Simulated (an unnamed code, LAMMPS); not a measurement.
# Relaxing water on AlN(10-10), from a frame at 360 K (216 atoms), part 2 of 3

Wanted: the relaxed structure of water on AlN(10-10), from a frame at 360 K (216 atoms) and its electronic structure.

unnamed code; Kohn-Sham DFT, PBE+D3(BJ), PAW (set soft_2), plane waves.

The cell: 48 N, 48 Al, 40 O and 80 H. The network of contacts between molecules at the start is that of the classical potential that made the cell. The Brillouin zone is sampled at Γ only, in a cell whose shortest periodic width is 9 Å.

So far. Step 3 (Single point at the start): Neighbours are counted within 1.21 Å (H-O), 2.27 Å (Al-N).

## 4. Relaxation

The atoms are relaxed in the fixed cell, aiming at the force tolerance of the input.

File input.yaml:

```yaml
crystal:
  lattice:
    - [9.336, 0.0, 0.0]
    - [0.0, 9.964, 0.0]
    - [0.0, 0.0, 24.48547]
  atoms:
    [... the 216 atom lines of step 3 ...]
kpoints:
  mp_grid: { grid: [1, 1, 1] }
hamiltonian:
  xc: pbe
  dispersion: d3bj
scf:
  occupations: { method: fixed }
output:
  forces: true
relax:
  f_tol: 0.03
  max_steps: 200
```

On the command line:

```bash
$ dft run input.yaml --threads 4 --pin off --max-ram 8192MiB --backend cpu --events-out ev --progress --plain --runs-dir out
```

Numbers of over 12 decimals in the logs are rounded to 6 here.

The log of the run:

```text
[...]
Crystal: 216 atoms, lattice volume = 2277.734 Å³
Basis set: ecut = 420 eV, 44575 PW (Γ), exchange–correlation on 128×144×360 points (8 copies of the dense FFT grid, shifted against one another)
Bands: 568, of which v1, the nominal top of the filled ones, is band 352 counted from 1 (351 counted from 0)
Symmetry: 1 space group operations
[...]
k-points: 1
[...]
SCF iter   1: F=—  HF=-68343.093724 eV  |F-HF|=—  |Δ(HF+E_count)|=         —  Δρ=3.36e-3  dr2=3.74e-1  ethr=1.77e-3  ⟨swp⟩=5.0  Hψ=1805  notcnv=0  defer=214
[...]
SCF iter   3: F=—  HF=-68342.953822 eV  |F-HF|=—  |Δ(HF+E_count)|=   2.17e-2  Δρ=7.54e-4  dr2=2.45e-2  ethr=1.10e-5  ⟨swp⟩=3.0  Hψ=690  notcnv=0  defer=108
automatic band count: iteration 3 solves 462 bands in place of 568: the levels show a gap, and the empty bands left out lie too high to hold charge; the band table lists the bands solved (type scf.n_extra_bands for more)
SCF iter   4: F=—  HF=-68342.951608 eV  |F-HF|=—  |Δ(HF+E_count)|=   2.21e-3  Δρ=3.35e-4  dr2=3.75e-3  ethr=3.49e-6  ⟨swp⟩=3.0  Hψ=649  notcnv=0  defer=108
[...]
SCF iter   8: F=-68342.949341 eV  HF=-68342.949341 eV  |F-HF|=2.17e-7  |Δ(HF+E_count)|=   7.29e-6  Δρ=1.27e-5  dr2=4.61e-6  ethr=3.20e-9  ⟨swp⟩=5.0  Hψ=1401  notcnv=0
SCF 1 converged in 8 iterations: F = -68342.949341 eV  dr2 = 4.61e-6
[...]
relax step   1: F+E_penalty+E_count = -68342.94934084 eV  Δ(F+E_penalty+E_count) = +0.000e0 eV  max|allowed force component| = 2.141e0 eV/Å  Δτ_max = 0.0000 Å  (8 SCF iters, dr2 threshold 2.25e-5 eV, accepted)
[... from here on, the SCF cycles and remarks between the steps are left out ...]
relax step   2: F+E_penalty+E_count = -68349.20665574 eV  Δ(F+E_penalty+E_count) = -6.257e0 eV  max|allowed force component| = 2.088e0 eV/Å  Δτ_max = 0.1950 Å  (7 SCF iters, dr2 threshold 1.00e-4 eV, accepted)
relax step   3: F+E_penalty+E_count = -68352.27665228 eV  Δ(F+E_penalty+E_count) = -3.070e0 eV  max|allowed force component| = 2.672e0 eV/Å  Δτ_max = 0.1948 Å  (7 SCF iters, dr2 threshold 1.00e-4 eV, accepted)
relax step   4: F+E_penalty+E_count = -68353.60033636 eV  Δ(F+E_penalty+E_count) = -1.324e0 eV  max|allowed force component| = 1.529e0 eV/Å  Δτ_max = 0.1948 Å  (6 SCF iters, dr2 threshold 1.00e-4 eV, accepted)
relax step   5: F+E_penalty+E_count = -68354.40356479 eV  Δ(F+E_penalty+E_count) = -8.032e-1 eV  max|allowed force component| = 5.383e-1 eV/Å  Δτ_max = 0.1947 Å  (6 SCF iters, dr2 threshold 1.00e-4 eV, accepted)
relax step   6: F+E_penalty+E_count = -68355.11394483 eV  Δ(F+E_penalty+E_count) = -7.104e-1 eV  max|allowed force component| = 5.714e-1 eV/Å  Δτ_max = 0.1939 Å  (7 SCF iters, dr2 threshold 3.59e-5 eV, accepted)
relax step   7: F+E_penalty+E_count = -68355.74340589 eV  Δ(F+E_penalty+E_count) = -6.295e-1 eV  max|allowed force component| = 4.724e-1 eV/Å  Δτ_max = 0.1952 Å  (7 SCF iters, dr2 threshold 4.05e-5 eV, accepted)
relax step   8: F+E_penalty+E_count = -68356.30023664 eV  Δ(F+E_penalty+E_count) = -5.568e-1 eV  max|allowed force component| = 3.685e-1 eV/Å  Δτ_max = 0.1958 Å  (6 SCF iters, dr2 threshold 1.00e-4 eV, accepted)
relax step   9: F+E_penalty+E_count = -68356.82150588 eV  Δ(F+E_penalty+E_count) = -5.213e-1 eV  max|allowed force component| = 8.060e-1 eV/Å  Δτ_max = 0.1949 Å  (6 SCF iters, dr2 threshold 8.26e-5 eV, accepted)
relax step  10: F+E_penalty+E_count = -68357.29288930 eV  Δ(F+E_penalty+E_count) = -4.714e-1 eV  max|allowed force component| = 4.847e-1 eV/Å  Δτ_max = 0.1953 Å  (6 SCF iters, dr2 threshold 1.00e-4 eV, accepted)
relax step  11: F+E_penalty+E_count = -68357.74727492 eV  Δ(F+E_penalty+E_count) = -4.544e-1 eV  max|allowed force component| = 8.266e-1 eV/Å  Δτ_max = 0.1970 Å  (6 SCF iters, dr2 threshold 8.49e-5 eV, accepted)
relax step  12: F+E_penalty+E_count = -68358.25269655 eV  Δ(F+E_penalty+E_count) = -5.054e-1 eV  max|allowed force component| = 1.333e0 eV/Å  Δτ_max = 0.1974 Å  (6 SCF iters, dr2 threshold 1.00e-4 eV, accepted)
relax step  13: F+E_penalty+E_count = -68358.53310589 eV  Δ(F+E_penalty+E_count) = -2.804e-1 eV  max|allowed force component| = 2.858e0 eV/Å  Δτ_max = 0.2000 Å  (6 SCF iters, dr2 threshold 1.00e-4 eV, accepted)
relax step  14: F+E_penalty+E_count = -68359.37936773 eV  Δ(F+E_penalty+E_count) = -8.463e-1 eV  max|allowed force component| = 7.441e-1 eV/Å  Δτ_max = 0.1935 Å  (6 SCF iters, dr2 threshold 1.00e-4 eV, accepted)
relax step  15: F+E_penalty+E_count = -68359.93082141 eV  Δ(F+E_penalty+E_count) = -5.515e-1 eV  max|allowed force component| = 5.854e-1 eV/Å  Δτ_max = 0.2000 Å  (7 SCF iters, dr2 threshold 3.75e-5 eV, accepted)
relax step  16: F+E_penalty+E_count = -68360.46881838 eV  Δ(F+E_penalty+E_count) = -5.380e-1 eV  max|allowed force component| = 8.245e-1 eV/Å  Δτ_max = 0.1948 Å  (7 SCF iters, dr2 threshold 2.32e-5 eV, accepted)
relax step  17: F+E_penalty+E_count = -68361.10220208 eV  Δ(F+E_penalty+E_count) = -6.334e-1 eV  max|allowed force component| = 1.092e0 eV/Å  Δτ_max = 0.2000 Å  (7 SCF iters, dr2 threshold 1.00e-4 eV, accepted)
relax step  18: F+E_penalty+E_count = -68361.71404016 eV  Δ(F+E_penalty+E_count) = -6.118e-1 eV  max|allowed force component| = 9.153e-1 eV/Å  Δτ_max = 0.1955 Å  (6 SCF iters, dr2 threshold 1.00e-4 eV, accepted)
relax step  19: F+E_penalty+E_count = -68362.21835370 eV  Δ(F+E_penalty+E_count) = -5.043e-1 eV  max|allowed force component| = 2.513e0 eV/Å  Δτ_max = 0.1966 Å  (6 SCF iters, dr2 threshold 1.00e-4 eV, accepted)
relax step  20: F+E_penalty+E_count = -68362.74213621 eV  Δ(F+E_penalty+E_count) = -5.238e-1 eV  max|allowed force component| = 2.057e0 eV/Å  Δτ_max = 0.2000 Å  (6 SCF iters, dr2 threshold 1.00e-4 eV, accepted)
relax step  21: F+E_penalty+E_count = -68363.20238969 eV  Δ(F+E_penalty+E_count) = -4.603e-1 eV  max|allowed force component| = 1.374e0 eV/Å  Δτ_max = 0.1963 Å  (6 SCF iters, dr2 threshold 1.00e-4 eV, accepted)
relax step  22: F+E_penalty+E_count = -68363.44917056 eV  Δ(F+E_penalty+E_count) = -2.468e-1 eV  max|allowed force component| = 1.486e0 eV/Å  Δτ_max = 0.1949 Å  (6 SCF iters, dr2 threshold 1.00e-4 eV, accepted)
relax step  23: F+E_penalty+E_count = -68363.72437607 eV  Δ(F+E_penalty+E_count) = -2.752e-1 eV  max|allowed force component| = 1.228e0 eV/Å  Δτ_max = 0.1952 Å  (6 SCF iters, dr2 threshold 1.00e-4 eV, accepted)
relax step  24: F+E_penalty+E_count = -68363.97600574 eV  Δ(F+E_penalty+E_count) = -2.516e-1 eV  max|allowed force component| = 7.607e-1 eV/Å  Δτ_max = 0.1951 Å  (5 SCF iters, dr2 threshold 1.00e-4 eV, accepted)
[...]
relax step  72: F+E_penalty+E_count = -68378.06830708 eV  Δ(F+E_penalty+E_count) = -1.378e-2 eV  max|allowed force component| = 1.192e-1 eV/Å  Δτ_max = 0.2000 Å  (10 SCF iters, accepted)
relax step  73: F+E_penalty+E_count = -68378.06430349 eV  Δ(F+E_penalty+E_count) = +4.004e-3 eV  max|allowed force component| = 8.615e-1 eV/Å  Δτ_max = 0.1965 Å  (10 SCF iters, rejected (line search))
relax step  74: F+E_penalty+E_count = -68378.08239368 eV  Δ(F+E_penalty+E_count) = -1.409e-2 eV  max|allowed force component| = 1.451e-1 eV/Å  Δτ_max = 0.0965 Å  (9 SCF iters, accepted)
relax step  75: F+E_penalty+E_count = -68378.09091367 eV  Δ(F+E_penalty+E_count) = -8.520e-3 eV  max|allowed force component| = 1.673e-1 eV/Å  Δτ_max = 0.0968 Å  (6 SCF iters, dr2 threshold 2.11e-5 eV, accepted)
relax step  76: F+E_penalty+E_count = -68378.10006137 eV  Δ(F+E_penalty+E_count) = -9.148e-3 eV  max|allowed force component| = 4.884e-1 eV/Å  Δτ_max = 0.1452 Å  (7 SCF iters, dr2 threshold 2.80e-5 eV, accepted)
relax step  77: F+E_penalty+E_count = -68378.11279742 eV  Δ(F+E_penalty+E_count) = -1.274e-2 eV  max|allowed force component| = 4.837e-1 eV/Å  Δτ_max = 0.0742 Å  (5 SCF iters, dr2 threshold 1.00e-4 eV, accepted)
relax step  78: F+E_penalty+E_count = -68378.13086403 eV  Δ(F+E_penalty+E_count) = -1.807e-2 eV  max|allowed force component| = 3.853e-1 eV/Å  Δτ_max = 0.1065 Å  (5 SCF iters, dr2 threshold 1.00e-4 eV, accepted)
relax step  79: F+E_penalty+E_count = -68378.15980307 eV  Δ(F+E_penalty+E_count) = -2.894e-2 eV  max|allowed force component| = 6.310e-1 eV/Å  Δτ_max = 0.1923 Å  (5 SCF iters, dr2 threshold 9.42e-5 eV, accepted)
relax step  80: F+E_penalty+E_count = -68378.18839834 eV  Δ(F+E_penalty+E_count) = -2.860e-2 eV  max|allowed force component| = 7.772e-1 eV/Å  Δτ_max = 0.1939 Å  (5 SCF iters, dr2 threshold 1.00e-4 eV, accepted)
relax step  81: F+E_penalty+E_count = -68378.22688334 eV  Δ(F+E_penalty+E_count) = -3.848e-2 eV  max|allowed force component| = 6.599e-1 eV/Å  Δτ_max = 0.2000 Å  (6 SCF iters, dr2 threshold 1.00e-4 eV, accepted)
relax step  82: F+E_penalty+E_count = -68378.25596229 eV  Δ(F+E_penalty+E_count) = -2.908e-2 eV  max|allowed force component| = 1.095e-1 eV/Å  Δτ_max = 0.1857 Å  (6 SCF iters, dr2 threshold 1.00e-4 eV, accepted)
relax step  83: F+E_penalty+E_count = -68378.25354744 eV  Δ(F+E_penalty+E_count) = +2.415e-3 eV  max|allowed force component| = 1.009e-1 eV/Å  Δτ_max = 0.0924 Å  (9 SCF iters, rejected (line search))
relax step  84: F+E_penalty+E_count = -68378.25979534 eV  Δ(F+E_penalty+E_count) = -3.833e-3 eV  max|allowed force component| = 3.208e-2 eV/Å  Δτ_max = 0.0449 Å  (8 SCF iters, accepted)
relax step  85: F+E_penalty+E_count = -68378.25085784 eV  Δ(F+E_penalty+E_count) = +8.938e-3 eV  max|allowed force component| = 6.907e-2 eV/Å  Δτ_max = 0.0908 Å  (9 SCF iters, rejected (line search))
relax step  86: F+E_penalty+E_count = -68378.26014261 eV  Δ(F+E_penalty+E_count) = -3.473e-4 eV  max|allowed force component| = 4.901e-2 eV/Å  Δτ_max = 0.0368 Å  (9 SCF iters, accepted)
relax step  87: F+E_penalty+E_count = -68378.26113581 eV  Δ(F+E_penalty+E_count) = -9.932e-4 eV  max|allowed force component| = 2.271e-2 eV/Å  Δτ_max = 0.0200 Å  (8 SCF iters, accepted)
SCF converged after 8 iterations
Free energy (F): -68378.261136 eV
[...]
Internal energy: -68378.261136 eV  (E = F + TS)
E sigma→0 (E₀):  -68378.261136 eV
Fermi energy:    2.926205 eV
[...]
--- Forces (eV/Å), atoms counted from 1 ---
  atom   1  N      0.00089696    -0.00079088     0.00130822
  atom   2  Al    -0.00042196     0.00100555    -0.00074314
  atom   3  Al    -0.00063365    -0.00129652     0.00128281
  atom   4  N      0.00200896    -0.00017144    -0.00078564
  atom   5  N     -0.00035637     0.00092675     0.00014946
  atom   6  Al    -0.00130904    -0.00038015     0.00154882
  atom   7  Al     0.00001742     0.00057033    -0.00093601
  atom   8  N     -0.00015716    -0.00065974     0.00020887
  atom   9  N     -0.00076344    -0.00077265    -0.00816818
  atom  10  Al     0.00441667    -0.00179855    -0.00233108
  atom  11  Al    -0.00086018     0.00112794    -0.00321378
  atom  12  N      0.00051587     0.00027060     0.00261671
  atom  13  N      0.00026144     0.00087625    -0.00269043
  atom  14  Al     0.00064647    -0.00199902    -0.00149016
[...]
atom 215  H     -0.00081808    -0.00018242     0.00013791
  atom 216  H     -0.00091089     0.00009090     0.00040705
  max |Σ_I F_I| component: 1.96e-4 eV/Å
--- Relaxed structure (87 steps of the walk, 84 accepted, 0 SCFs on fresh bases) ---
  F+E_penalty+E_count = -68378.26113581 eV   max|allowed force component| = 2.271e-2 eV/Å
  atoms:
    - { symbol: N, position: [0.160593, 0.119443, 0.146723] }
    - { symbol: Al, position: [0.160813, 0.311191, 0.146802] }
    - { symbol: Al, position: [0.160498, 0.071670, 0.00214141] }
    - { symbol: N, position: [0.160524, 0.365628, 0.00499134] }
[...]
- { symbol: H, position: [0.501131, 0.901992, 0.823327] }
```

Run time: 29 min. Hardware: 4 threads of Arm Neoverse V2, shared host; peak memory 3.1 GiB; 1.8 h of CPU time.

The steps of the relaxation (22 of 87):

```
step  energy less that of the first step (eV)  largest force component (eV/Å)
   1                                   0.0000                          2.1412
   5                                 -11.4542                          0.5383
   9                                 -13.8722                          0.8060
  13                                 -15.5838                          2.8577
  17                                 -18.1529                          1.0917
  21                                 -20.2530                          1.3741
  26                                 -21.4971                          0.5678
  30                                 -22.2782                          0.7887
  34                                 -24.1380                          1.1711
  38                                 -27.0681                          1.4212
  42                                 -28.2072                          0.5625
  46                                 -28.7655                          0.3530
  50                                 -29.9824                          1.3854
  54                                 -31.9009                          1.0470
  58                                 -33.9736                          0.6746
  62                                 -34.5480                          0.6656
  67                                 -34.9143                          0.9563
  71                                 -35.1052                          0.0634
  75                                 -35.1416                          0.1673
  79                                 -35.2105                          0.6310
  83                                 -35.3042                          0.1009
  87                                 -35.3118                          0.0227
```

Relaxation steps 73, 83, 85 were tried and not accepted.

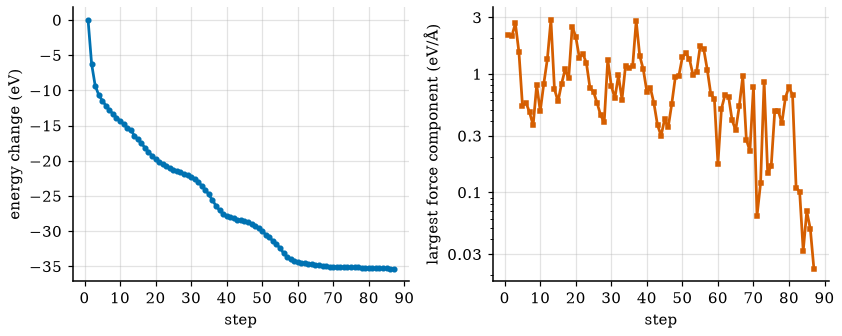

Energy and largest force along the relaxation.

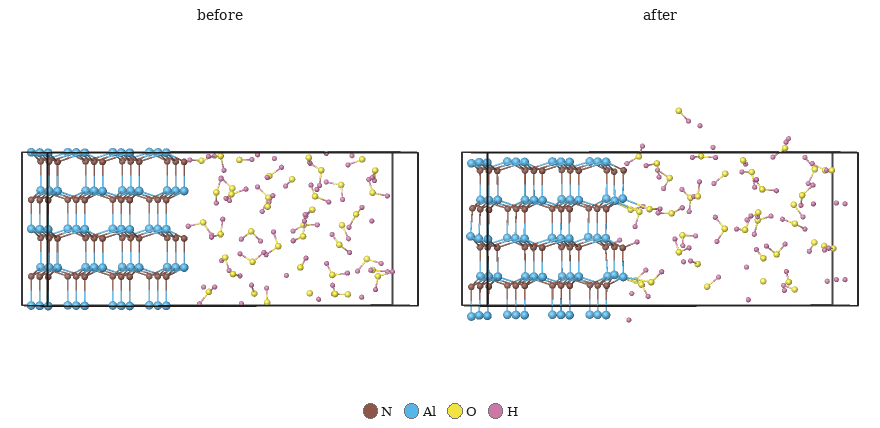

Before and after, at one scale. Bonds to atoms that aren't drawn are left out.

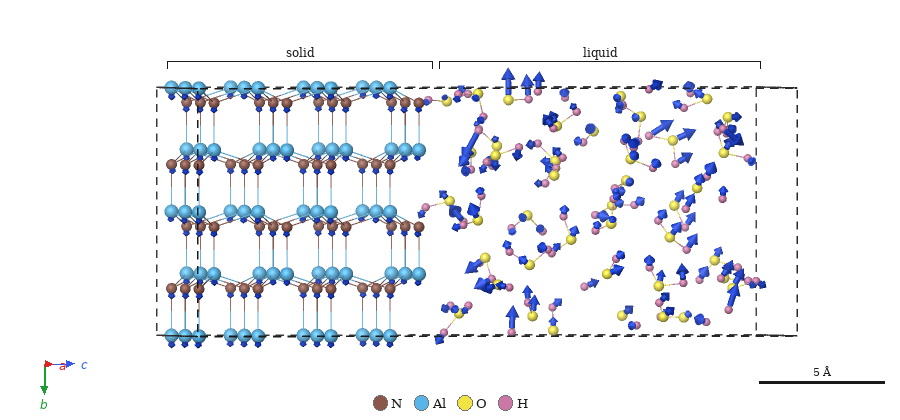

Displacements in the relaxation, scaled; the longest in the cell stands for 3.78 Å. Bonds to atoms that aren't drawn are left out. Some periodic images of atoms are drawn too.

The atoms that moved most (Å):

```
atom      dx      dy      dz  length
H141   1.054   3.095  -1.895   3.779
O196  -0.404  -3.200   0.029   3.226
H176  -1.025   1.698   2.368   3.089
H171   0.723  -1.606   2.422   2.995
H173  -2.048  -1.700  -1.064   2.867
H137   0.436  -2.694   0.797   2.843
H198  -0.220  -2.715   0.186   2.731
H197  -0.224  -2.494  -0.181   2.511
```

The relaxation changed the energy by -163 meV/atom, and atoms moved by 1.2 Å r.m.s., 3.8 Å at most.

## 5. Structure statistics after relaxation

Bonds before and after, by the cutoffs listed below:

```
pair  bonds before  bonds after  mean before (Å)  mean after (Å)  spread before (Å)  spread after (Å)
 H-O            80           72            1.000           0.996              0.000             0.019
Al-N           180          180            1.893           1.890              0.000             0.021
```

Density 1.96 g/cm³, 10.55 Å³ an atom.

Pair distribution functions g(r), in bins of 0.2 Å:

```
r (Å)  total   H-H  H-Al   H-N    H-O  Al-Al   Al-N
 0.90   2.00  0.00  0.00  0.00  14.60   0.00   0.00
 1.10   1.14  0.00  0.00  1.79   6.15   0.00   0.00
 1.30   0.00  0.00  0.00  0.00   0.00   0.00   0.00
 1.50   0.43  2.54  0.00  0.00   0.61   0.00   0.00
 1.70   0.56  1.03  0.00  0.08   2.42   0.00   0.12
 1.90   2.37  0.31  0.00  0.13   1.94   0.00  19.75
 2.10   0.27  1.40  0.05  0.00   0.52   0.00   0.00
 2.30   0.50  2.83  0.35  0.00   0.43   0.00   0.00
 2.50   0.52  1.98  1.18  0.00   0.09   0.00   0.00
 2.70   0.39  0.93  0.26  0.09   0.39   0.00   0.00
 2.90   0.62  0.81  0.35  0.31   1.09   1.07   0.05
 3.10   2.83  1.05  0.10  0.46   1.99  19.65   1.83
 3.30   0.71  0.99  0.22  0.66   2.48   0.08   0.11
 3.50   0.79  1.61  0.17  0.36   1.97   0.00   1.29
 3.70   1.56  1.77  0.18  0.64   1.45   0.00   9.03
 3.90   0.65  1.62  0.42  0.70   1.23   0.00   0.00
 4.10   0.56  1.33  0.35  0.17   1.36   0.00   0.00
 4.30   1.45  1.50  0.52  0.28   1.38   3.61   4.00
 4.50   0.85  1.78  0.55  0.26   1.38   0.84   0.92
 4.70   1.16  1.41  0.54  0.19   1.46   0.04   5.00
 4.90   0.84  1.45  0.46  0.27   1.50   1.25   1.03
 5.10   0.67  1.37  0.41  0.34   1.68   0.22   0.00
 5.30   1.39  1.23  0.50  0.54   1.44   7.08   0.00
 5.50   0.83  1.46  0.58  0.55   1.44   1.44   0.06
 5.70   1.06  1.34  0.32  0.68   1.33   0.36   3.62
 5.90   1.35  1.43  0.42  0.72   1.31   5.05   1.47
 6.10   0.83  1.40  0.43  0.68   1.27   0.60   0.94
 6.30   0.93  1.26  0.58  0.72   1.09   1.41   1.17
```

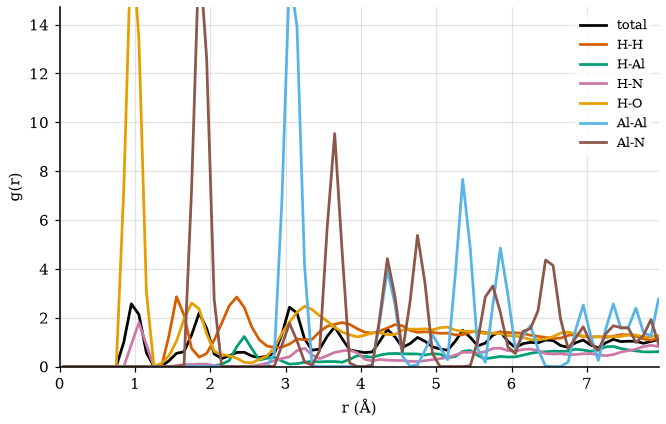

Pair distribution functions, lightly smoothed, with peaks cut at 14.

Bonds by pair of elements; cutoffs follow the first minimum of g(r), held within bounds set by covalent radii, and pairs that aren't listed don't count as bonded:

```
pair A-B  cutoff (Å)  bonds  mean length (Å)  spread (Å)  shortest (Å)  B about A  A about B
     H-N        1.27      8             1.03       0.002          1.02        0.1      0.167
     H-O        1.21     72            0.996       0.019         0.968        0.9        1.8
    Al-N        2.33    180             1.89       0.021          1.80       3.75       3.75
    Al-O        2.23     12             1.82       0.041          1.76       0.25        0.3
```

How many atoms have how many bonded neighbours:

```
element  mean   1   2  3   4
     Al     4   0   0  0  48
      H     1  80   0  0   0
      N  3.92   0   0  4  44
      O   2.1   0  36  4   0
```

Bond angles, per cent of each kind in bins of 5°:

```
angle (°)  N-Al-N  Al-N-Al  N-Al-O  H-O-H  Al-N-H
   95–100     0.0      0.0     5.6    3.1     0.0
  100–105     0.8      2.0    11.1   34.4     4.2
  105–110    57.5     52.0    38.9   50.0    79.2
  110–115    40.9     45.6    30.6    9.4    16.7
  115–120     0.8      0.4    11.1    3.1     0.0
  120–125     0.0      0.0     0.0    0.0     0.0
  125–130     0.0      0.0     2.8    0.0     0.0
```

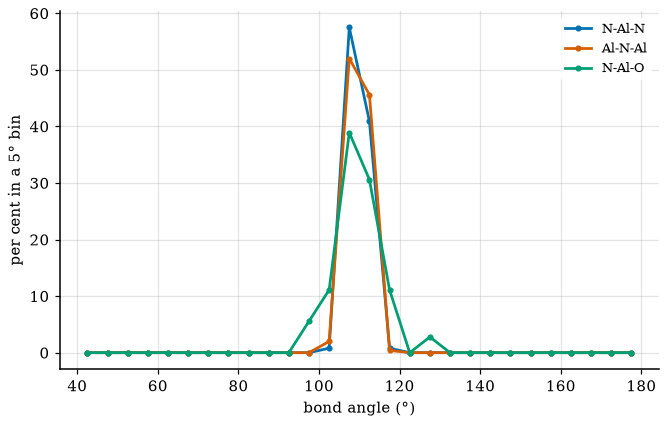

Distributions of the most common bond angles.

Bond angles (no mean is given where the spread exceeds 20°):

```
  angle  count  mean (°)  spread (°)
 N-Al-N    252       109           2
Al-N-Al    252       110           2
 N-Al-O     36       110         5.7
  H-O-H     32       106         3.9
 Al-N-H     24       108           2
```

Hydrogen bonds between water molecules (O–O under 3.5 Å, H–O···O angle under 30°):

```
hydrogen bonds to other water  molecules
                            0          0
                            1          2
                            2          6
                            3         11
                            4         12
                            5          1
```

Bond length by coordination (bonds to H left out):

```
element  coordination  atoms  mean bond length (Å)
      N             3      4                  1.83
      N             4     44                  1.89
      O             2      8                  1.79
      O             3      4                  1.87
```

Rings of the network by King's shortest-path rule, up to 12 atoms, one path for each pair of neighbours; H, halogens, alkali and alkaline-earth atoms are left out, and the last column divides by all other atoms, bonded or not:

```
ring size (atoms)  rings  per network atom
                6    155              1.14
```

With the cutoffs above, all Al atoms have 4, all H atoms have 1, 92 % of N atoms have 4 and 90 % of O atoms have 2 bonded neighbours. The N-Al-N angle averages 109° with a spread of 2°. The 32 water molecules hold 3.12 hydrogen bonds each to other water on average, with a mean O–O distance of 2.80 Å. All rings counted have 6 atoms.

(Part 2 of 3 ends here.)

[Logs are printed without paths, hosts, clocks, repeated set-up lines and the standing remarks that a program may print on its own settings, such as how far it seeks lower states.]

[Hosts, paths, dates, database ids (printed as entryN), source tags and the programs' standing remarks are cut or masked in the printed files.]
